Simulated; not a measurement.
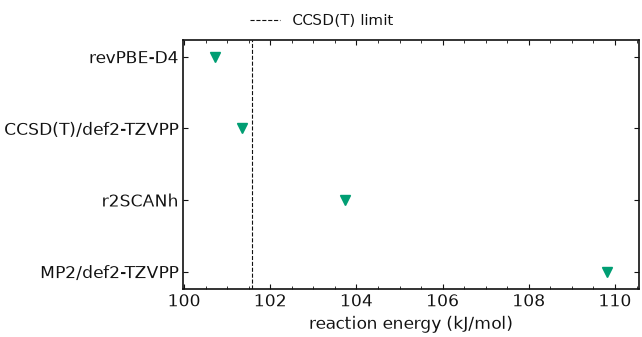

Electronic reaction energy of GaH₂O₂Br ([OH][Ga]([OH])[Br]) + H₂ ([H][H]) → GaH₃O₂ ([OH][GaH][OH]) + HBr (Br) (SMILES in brackets) at several levels (functionals in def2-TZVPP unless a basis is named), isolated molecules at PBE0-D4 triple-zeta geometries, minima by their frequencies, no zero-point or thermal terms. The line is frozen-core CCSD(T) at the basis limit (MP2 extrapolated from triple and quadruple zeta, plus CCSD(T) less MP2 in a smaller set). No dispersion term is added to r2SCANh. The distance of CCSD(T)/def2-TZVPP and MP2/def2-TZVPP to the limit includes basis error.

Which level comes closest to the line (CCSD(T) limit), and which misses most?

Answer. Closest CCSD(T)/def2-TZVPP (101.3 kJ/mol), against 101.6 kJ/mol; farthest MP2/def2-TZVPP (109.8 kJ/mol).

What range do the values span, the line included?

Answer. From 100.7 kJ/mol (revPBE-D4) to 109.8 kJ/mol (MP2/def2-TZVPP).

Note: no scalar relativity up to krypton; outer-core shells are correlated without core-valence functions, which makes the correlated values less sure.
